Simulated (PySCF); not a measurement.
## Run report: C4H9AsSi, NMR shielding calculation

- system: C4H9AsSi
- method: GIAO BP86/pcSseg-1 NMR shielding, non-relativistic, IEF-PCM cyclohexane (PySCF 2.14.0)

The geometry comes from this level: GFN2-xTB. It belongs to a series of runs on one base structure; here: solvent cyclohexane; BP86/pcSseg-1; grid level 3; conv 1e-06. Figures and captions count atoms from 1; the log counts them from 0 in places.

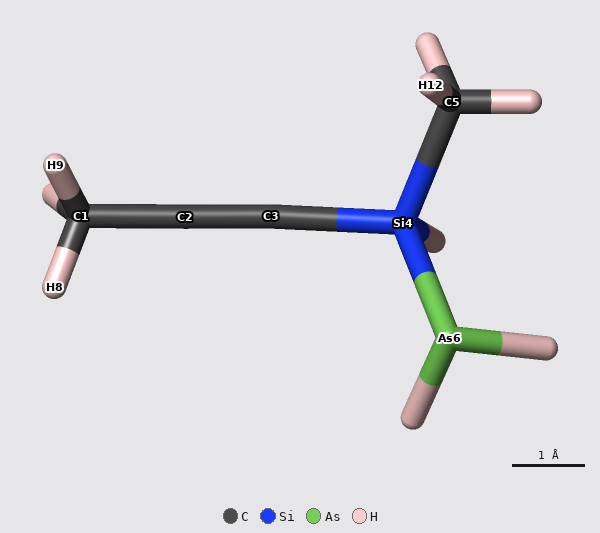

**Figure 1.** The input geometry (stick view, seen on its broad side; atoms are numbered from 1 in the order of the input).

**Input**
```
{"job": {"kind": "nmr", "xc": "BP86", "basis": "pcSseg-1", "solvent": "cyclohexane", "pop": false, "scf": {"conv": 1e-06}, "grid": 3}, "charge": 0, "multiplicity": 1}
C      3.336073     0.039504    -0.111334
C      1.901920     0.049440    -0.299765
C      0.707351     0.045930    -0.464257
Si    -1.131678     0.134216    -0.666604
C     -1.882405    -1.557242    -0.205926
As    -1.964276     1.752304     0.811448
H      3.832198    -0.260327    -1.034323
H      3.681619     1.034884     0.168131
H      3.603282    -0.662266     0.678689
H     -1.379362     0.382332    -2.103389
H     -2.958991    -1.557292    -0.361165
H     -1.699675    -1.789764     0.840718
H     -1.460744    -2.359924    -0.801576
H     -3.233157     1.894665     0.016945
H     -1.356569     2.861530     0.004840
```

The first line tells a small driver script what to run in PySCF; the rest is the geometry in Å.

Run as:
```bash
OMP_NUM_THREADS=1 python <driver script> task.json out
```

**Output**
```
final grid: 184352 points
cycle   1  E = -2683.0989122775  dE = -4.763e-01  |g| = 1.032e+00  |ddm| = 3.855e+00
cycle   2  E = -2682.9707361403  dE =  1.282e-01  |g| = 1.125e+00  |ddm| = 1.632e+00
cycle   3  E = -2683.1966719561  dE = -2.259e-01  |g| = 3.399e-01  |ddm| = 1.307e+00
cycle   4  E = -2683.2166121816  dE = -1.994e-02  |g| = 2.065e-01  |ddm| = 3.950e-01
cycle   5  E = -2683.2272273808  dE = -1.062e-02  |g| = 4.047e-02  |ddm| = 1.881e-01
cycle   6  E = -2683.2276220480  dE = -3.947e-04  |g| = 9.431e-03  |ddm| = 4.098e-02
cycle   7  E = -2683.2276460084  dE = -2.396e-05  |g| = 1.726e-03  |ddm| = 1.270e-02
cycle   8  E = -2683.2276468406  dE = -8.322e-07  |g| = 6.211e-04  |ddm| = 3.152e-03
converged SCF energy = -2683.2276468406

GIAO shielding tensors (ppm)
atom      isotropic    diamagn.    paramagn.     s11        s22        s33       span
  0 C      176.031     253.605     -77.574    166.551    167.002    194.541     27.991
  1 C       68.208     273.895    -205.687    -24.253    -22.827    251.704    275.957
  2 C       98.758     258.030    -159.271     12.147     16.368    267.760    255.613
  3 Si     376.149     883.818    -507.669    347.044    366.219    415.183     68.139
  4 C      181.290     253.441     -72.151    175.731    178.630    189.510     13.780
  5 As    1929.664    2879.091    -949.427   1779.377   1947.047   2062.569    283.192
  6 H       29.523      26.978       2.544     24.532     27.770     36.266     11.733
  7 H       29.534      28.356       1.177     24.470     28.240     35.891     11.421
  8 H       29.524      29.436       0.088     24.531     28.024     36.017     11.486
  9 H       26.304      29.941      -3.637     23.132     24.255     31.526      8.394
 10 H       31.461      29.220       2.241     26.797     29.406     38.179     11.382
 11 H       31.243      32.106      -0.863     27.422     29.536     36.772      9.350
 12 H       31.087      30.978       0.109     26.427     28.337     38.498     12.071
 13 H       29.917      29.138       0.779     22.549     24.572     42.631     20.083
 14 H       29.758      30.100      -0.342     22.282     24.853     42.139     19.858
```

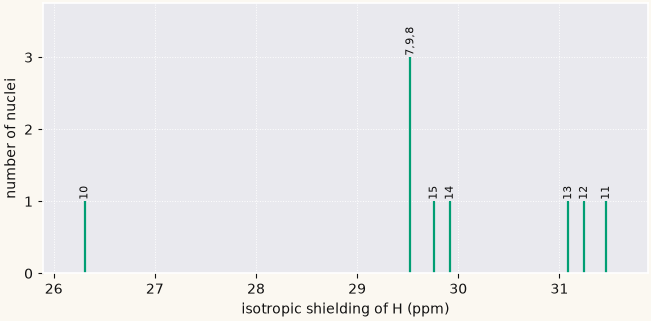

**Figure 2.** Isotropic shieldings of the hydrogen nuclei in this fixed geometry, labelled by atom number; shielding grows to the right, so chemical shift grows to the left. The least shielded is H10 (26.3 ppm), the most shielded H11 (31.5 ppm).

**Key numbers**

```csv
quantity,value
outcome,converged
total energy,−2683.227647 hartree
HOMO,−6.24 eV
LUMO,−0.88 eV
dipole moment,1.31 D
"isotropic shielding, C",68.2 to 181.3 ppm
"isotropic shielding, Si",376.1 ppm
"isotropic shielding, As",1929.7 ppm
"isotropic shielding, H",26.3 to 31.5 ppm
hardware,"1 CPU thread, shared host"
wall time,18 s
peak memory,0.9 GiB
```

**Notes**

Settings chosen away from the usual ones: solvent cyclohexane; BP86/pcSseg-1; grid level 3; conv 1e-06. Spin–orbit coupling is left out, which matters for the heavy atoms.

Hardware used: one thread of Arm Neoverse V2. The machine was shared with other jobs.
